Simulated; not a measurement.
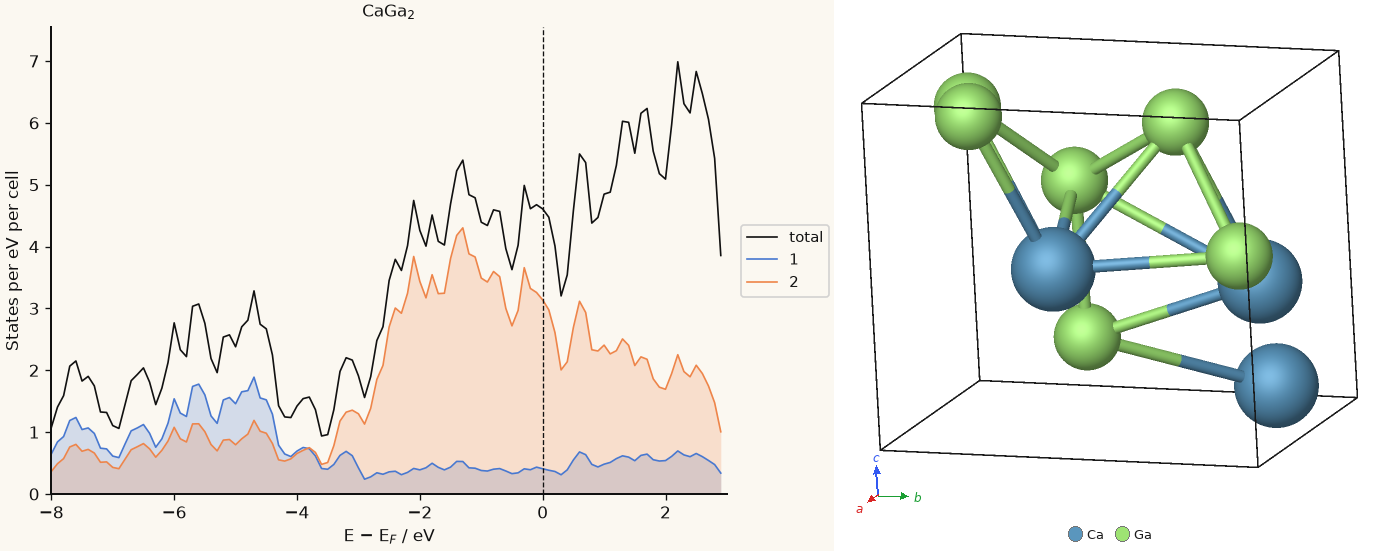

Density of states, beside the structure. Energies are counted from the Fermi level. The partial curves are projected on Löwdin-orthogonalised atomic shells; they sum to less than the total at higher energies, where shells without a projector contribute.

Calculation on CaGa₂ (amorphous cell), 9 atoms in the cell; a = 6.12 Å, b = 6.05 Å, c = 5.98 Å, α = 95.91°, β = 78.85°, γ = 106.19°.

Level of theory: DFT PBE, scalar-relativistic, plane waves, PAW, no spin polarisation, 6×6×6 k mesh, 420 eV cutoff, Gaussian smearing of 0.1 eV.

> The numbered curves are projections. Which is which? The candidates: Ga 4p, Ga 4s.

1 is Ga 4s; 2 is Ga 4p.

> Metal or insulator, and how many states lie at the Fermi level?

It is a metal. The density of states at the Fermi level is about 4.5 per eV and cell (mean within 0.25 eV), or 0.5 per atom.

The atoms aren't at rest in this cell (largest force 0.4 eV/Å), so the relaxed material can differ.

The PBE single point behind this (9 atoms in its input) took 2.2 min on 2 threads of Arm Neoverse V1, with a peak memory of 1.1 GiB. Launch command: `dft run input.yaml --threads 2 --pin off --max-ram 4096MiB --backend cpu --events-out ev --progress --plain --runs-dir out`. The host was shared, and the program was a development build.
